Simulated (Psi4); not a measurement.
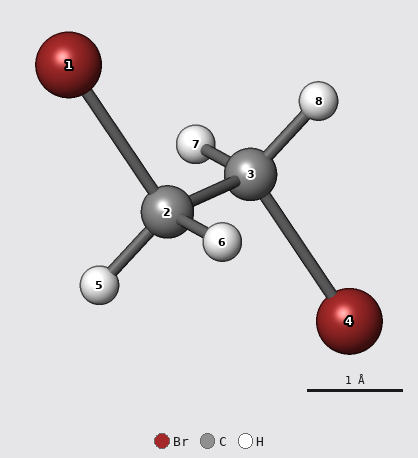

The input geometry (ball-and-stick view, seen at a tilt; atoms are numbered from 1 in the order of the input).

# Single-point calculation, with input and output: C2H4Br2

System: C2H4Br2, SMILES BrCCBr.
Method: HF/3-21G, RHF (Psi4 1.11).

The geometry comes from this level: PBE0-D4/def2-TZVP.

## Input (c2h4br2.py)
```python
import psi4

psi4.set_memory(2200000000)
psi4.set_num_threads(1)
psi4.core.set_output_file('run.log', False)

m = psi4.geometry("""
Br     2.101900     0.871290    -0.358980
C      0.653840    -0.363310     0.056210
C     -0.653840     0.363310    -0.056200
Br    -2.101900    -0.871280     0.358970
H      0.836220    -0.727360     1.064110
H      0.731230    -1.182180    -0.654520
H     -0.731230     1.182180     0.654520
H     -0.836210     0.727370    -1.064110
symmetry c1
""")

psi4.set_options({
    'basis': '3-21G',
    'puream': True,
    'e_convergence': 1e-09,
    'd_convergence': 1e-08,
    'scf_type': 'pk',
})

e, wfn = psi4.energy("scf", return_wfn=True)
psi4.oeprop(wfn, "MAYER_INDICES", "QUADRUPOLE", "MULLIKEN_CHARGES")
print(f'scf energy: {e:.10f} Eh')
```

Hardware: 1 thread of Intel Xeon @ 2.50GHz (Skylake/Cascade Lake), 12 GiB of memory available, shared host.

Launched with:
```bash
python c2h4br2.py
```

## Log
```
=> Loading Basis Set <=

    Name: 3-21G
    Role: ORBITAL
    Keyword: BASIS

         ---------------------------------------------------------
                                   SCF
                              RHF Reference
                        1 Threads,   2098 MiB Core
         ---------------------------------------------------------

  ==> Geometry <==

    Molecular point group: c1
    Full point group: C1

    Geometry (in Angstrom), charge = 0, multiplicity = 1:

       Center              X                  Y                   Z               Mass
    ------------   -----------------  -----------------  -----------------  -----------------
         BR           2.101899945777     0.871285699842    -0.358976399684    78.918337600000
         C            0.653839945777    -0.363314300158     0.056213600316    12.000000000000
         C           -0.653840054223     0.363305699842    -0.056196399684    12.000000000000
         BR          -2.101900054223    -0.871284300158     0.358973600316    78.918337600000
         H            0.836219945777    -0.727364300158     1.064113600316     1.007825032230
         H            0.731229945777    -1.182184300158    -0.654516399684     1.007825032230
         H           -0.731230054223     1.182175699842     0.654523600316     1.007825032230
         H           -0.836210054223     0.727365699842    -1.064106399684     1.007825032230

  Running in c1 symmetry.

  Rotational constants: A =      0.95488  B =      0.01993  C =      0.01966 [cm^-1]
  Rotational constants: A =  28626.57851  B =    597.34548  C =    589.49883 [MHz]
  Nuclear repulsion =  419.586905501204001

  Charge       = 0
  Multiplicity = 1
  Electrons    = 86
  Nalpha       = 43
  Nbeta        = 43

  ==> Algorithm <==

  SCF Algorithm Type is PK.
  DIIS enabled.
  MOM disabled.
  Fractional occupation disabled.
  Guess Type is SAD.
  Energy threshold   = 1.00e-09
  Density threshold  = 1.00e-08
  Integral threshold = 1.00e-12

  ==> Primary Basis <==

  Basis Set: 3-21G
    Blend: 3-21G
    Number of shells: 38
    Number of basis functions: 70
    Number of Cartesian functions: 72
    Spherical Harmonics?: true
    Max angular momentum: 2

  ==> Integral Setup <==

  Using in-core PK algorithm.
   Calculation information:
      Number of atoms:                   8
      Number of AO shells:              38
      Number of primitives:             78
      Number of atomic orbitals:        72
      Number of basis functions:        70

      Integral cutoff                 1.00e-12
      Number of threads:                 1

  Performing in-core PK
  Using 6177710 doubles for integral storage.
  We computed 202543 shell quartets total.
  Whereas there are 274911 unique shell quartets.

  ==> DiskJK: Disk-Based J/K Matrices <==

    J tasked:                  Yes
    K tasked:                  Yes
    wK tasked:                  No
    Memory [MiB]:             1573
    Schwarz Cutoff:          1E-12

  Minimum eigenvalue in the overlap matrix is 1.9344815395E-02.
  Reciprocal condition number of the overlap matrix is 4.5294642518E-03.
    Using symmetric orthogonalization.

  ==> Pre-Iterations <==

  SCF Guess: Superposition of Atomic Densities via on-the-fly atomic UHF (no occupation information).

   -------------------------
    Irrep   Nso     Nmo
   -------------------------
     A         70      70
   -------------------------
    Total      70      70
   -------------------------

  ==> Iterations <==

                        Total Energy        Delta E     RMS |[F,P]|

   @RHF iter SAD: -5194.25077024022994   -5.19425e+03   0.00000e+00
   @RHF iter   1: -5197.60582079336291   -3.35505e+00   7.33755e-03 ADIIS/DIIS
   @RHF iter   2: -5197.72396400730213   -1.18143e-01   2.04629e-03 ADIIS/DIIS
   @RHF iter   3: -5197.73445069988520   -1.04867e-02   5.15582e-04 ADIIS/DIIS
   @RHF iter   4: -5197.73519746405782   -7.46764e-04   8.73675e-05 DIIS
   @RHF iter   5: -5197.73523635002221   -3.88860e-05   1.25868e-05 DIIS
   @RHF iter   6: -5197.73523751456196   -1.16454e-06   2.86351e-06 DIIS
   @RHF iter   7: -5197.73523758344709   -6.88851e-08   4.99035e-07 DIIS
   @RHF iter   8: -5197.73523758543342   -1.98634e-09   5.34487e-08 DIIS
   @RHF iter   9: -5197.73523758546344   -3.00133e-11   1.37611e-08 DIIS
   @RHF iter  10: -5197.73523758547162   -8.18545e-12   2.59084e-09 DIIS
  Energy and wave function converged.

  ==> Post-Iterations <==

    Orbital Energies [Eh]
    ---------------------

    Doubly Occupied:

       1A   -486.774947     2A   -486.774927     3A    -64.783031
       4A    -64.783023     5A    -57.971497     6A    -57.971436
       7A    -57.969600     8A    -57.969589     9A    -57.969553
      10A    -57.969498    11A    -11.251955    12A    -11.251684
      13A     -9.775289    14A     -9.775287    15A     -7.357034
      16A     -7.357032    17A     -7.346702    18A     -7.346701
      19A     -7.346410    20A     -7.346409    21A     -3.086843
      22A     -3.086594    23A     -3.082322    24A     -3.082254
      25A     -3.082067    26A     -3.081648    27A     -3.070269
      28A     -3.070263    29A     -3.070258    30A     -3.070256
      31A     -1.135754    32A     -1.036010    33A     -0.929352
      34A     -0.847448    35A     -0.689294    36A     -0.604209
      37A     -0.566979    38A     -0.562590    39A     -0.462756
      40A     -0.407344    41A     -0.404082    42A     -0.398363
      43A     -0.395410

    Virtual:

      44A      0.141439    45A      0.180541    46A      0.282327
      47A      0.284954    48A      0.299573    49A      0.337418
      50A      0.377008    51A      0.787221    52A      0.811870
      53A      0.826963    54A      0.841130    55A      0.844865
      56A      0.850285    57A      0.860142    58A      0.896065
      59A      0.938833    60A      0.941093    61A      1.019584
      62A      1.136847    63A      1.164034    64A      1.189602
      65A      1.311321    66A      1.332464    67A      1.343683
      68A      1.364709    69A      1.885127    70A      2.175878

    Final Occupation by Irrep:
              A
    DOCC [    43 ]
    NA   [    43 ]
    NB   [    43 ]

  @RHF Final Energy: -5197.73523758547162

   => Energetics <=

    Nuclear Repulsion Energy =            419.5869055012040008
    One-Electron Energy =               -8082.0163472188514788
    Two-Electron Energy =                2464.6942041321758552
    Total Energy =                      -5197.7352375854716229

Computation Completed

Properties will be evaluated at   0.000000,   0.000000,   0.000000 [a0]

Properties computed using the SCF density matrix

 Multipole Moments:

 ------------------------------------------------------------------------------------
     Multipole            Electronic (a.u.)      Nuclear  (a.u.)        Total (a.u.)
 ------------------------------------------------------------------------------------

 L = 1.  Multiply by 2.5417464519 to convert [e a0] to [Debye]
 Dipole X            :         -0.0000186            0.0000101           -0.0000085
 Dipole Y            :          0.0000105           -0.0000185           -0.0000080
 Dipole Z            :         -0.0000293            0.0000371            0.0000078
 Magnitude           :                                                    0.0000141

 ------------------------------------------------------------------------------------

	total time  =          2 seconds =       0.03 minutes

Properties will be evaluated at   0.000000,   0.000000,   0.000000 [a0]
OEProp: No title given, name of density matrix used for the following properties is 'SCF density'

 Multipole Moments:

 ------------------------------------------------------------------------------------
     Multipole            Electronic (a.u.)      Nuclear  (a.u.)        Total (a.u.)
 ------------------------------------------------------------------------------------

 L = 1.  Multiply by 2.5417464519 to convert [e a0] to [Debye]
 Dipole X            :         -0.0000186            0.0000101           -0.0000085
 Dipole Y            :          0.0000105           -0.0000185           -0.0000080
 Dipole Z            :         -0.0000293            0.0000371            0.0000078
 Magnitude           :                                                    0.0000141

 L = 2.  Multiply by 1.3450342976 to convert [e a0^2] to [Debye ang]
 Quadrupole XX       :      -1173.6179988         1131.5163148          -42.1016840
 Quadrupole XY       :       -439.5494041          437.0942590           -2.4551452
 Quadrupole XZ       :        185.0730546         -184.1013891            0.9716654
 Quadrupole YY       :       -246.4364317          209.1814690          -37.2549627
 Quadrupole YZ       :         79.3231947          -79.0611513            0.2620435
 Quadrupole ZZ       :        -80.4549531           43.4947648          -36.9601884
 Traceless XX        :       -673.4482043          670.1187986           -3.3294057
 Traceless YY        :        253.7333628         -252.2160472            1.5173157
 Traceless ZZ        :        419.7148414         -417.9027515            1.8120900

 ------------------------------------------------------------------------------------
  Mulliken Charges: (a.u.)
   Center  Symbol    Alpha    Beta     Spin     Total
       1    BR    17.46875 17.46875  0.00000  0.06250
       2     C     3.32278  3.32278  0.00000 -0.64556
       3     C     3.32278  3.32278  0.00000 -0.64557
       4    BR    17.46875 17.46875  0.00000  0.06251
       5     H     0.35423  0.35423  0.00000  0.29153
       6     H     0.35424  0.35424  0.00000  0.29153
       7     H     0.35423  0.35423  0.00000  0.29153
       8     H     0.35424  0.35424  0.00000  0.29153

   Total alpha = 43.00000, Total beta = 43.00000, Total charge = -0.00000

  Mayer Bond Indices:

  Irrep: 1 Size: 8 x 8

                 1                   2                   3                   4                   5

    1     0.00000000000000     0.95305027977647    -0.00637761005461     0.03652414476629     0.00072053482496
    2     0.95305027977647     0.00000000000000     0.85439742290368    -0.00637734823779     0.87650820625821
    3    -0.00637761005461     0.85439742290368     0.00000000000000     0.95304936404765    -0.01080344864497
    4     0.03652414476629    -0.00637734823779     0.95304936404765     0.00000000000000     0.00322266731993
    5     0.00072053482496     0.87650820625821    -0.01080344864497     0.00322266731993     0.00000000000000
    6     0.00072067323779     0.87650959773134    -0.01080338093362     0.00322277547666    -0.00496269597109
    7     0.00322273308437    -0.01080348478725     0.87650773252591     0.00072077336648     0.00026167267337
    8     0.00322285398815    -0.01080341525527     0.87650959605613     0.00072113643282     0.00596964305224

                 6                   7                   8

    1     0.00072067323779     0.00322273308437     0.00322285398815
    2     0.87650959773134    -0.01080348478725    -0.01080341525527
    3    -0.01080338093362     0.87650773252591     0.87650959605613
    4     0.00322277547666     0.00072077336648     0.00072113643282
    5    -0.00496269597109     0.00026167267337     0.00596964305224
    6     0.00000000000000     0.00596962107183     0.00026168272250
    7     0.00596962107183     0.00000000000000    -0.00496284509712
    8     0.00026168272250    -0.00496284509712     0.00000000000000

  Atomic Valences:

 #  #
 Irrep: 1
      1:    0.991083609623419
      2:    3.532481258389381
      3:    3.532479675900168
      4:    0.991083513172038
      5:    0.870916579512641
      6:    0.870918273335413
      7:    0.870916202837595
      8:    0.870918651899451
```

## Standard output
```
scf energy: -5197.7352375855 Eh
```

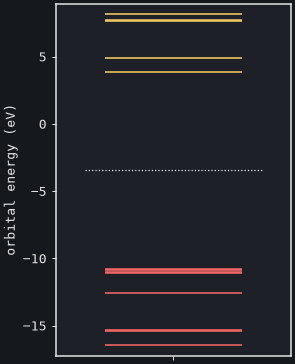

Orbital energies near the frontier; the dotted line parts filled from empty levels, and levels within 0.02 eV of each other stand side by side. Highest filled −10.76 eV, lowest empty 3.85 eV, 14.61 eV apart.

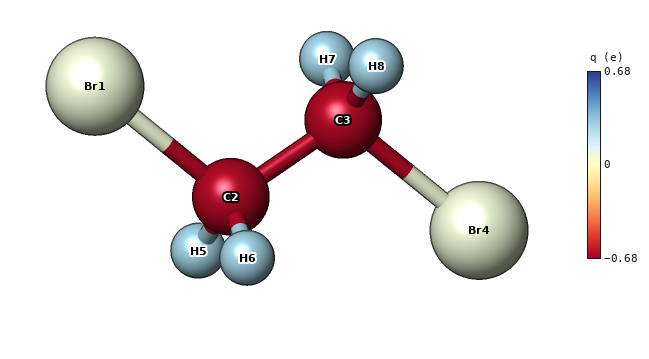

Mulliken charges, as the colour of each atom (ball-and-stick view, seen at a tilt; atoms are numbered from 1 in the order of the input). By element: Br +0.06, C −0.65 and H +0.29 e.

## Key numbers

| quantity | value |
| --- | --- |
| outcome | converged |
| total energy | −5197.735238 hartree |
| basis functions | 70 |
| HOMO | −10.76 eV |
| LUMO | 3.85 eV |
| dipole moment | 0.00 D |
| wall time | 3.3 s |
| peak memory | 0.24 GiB |
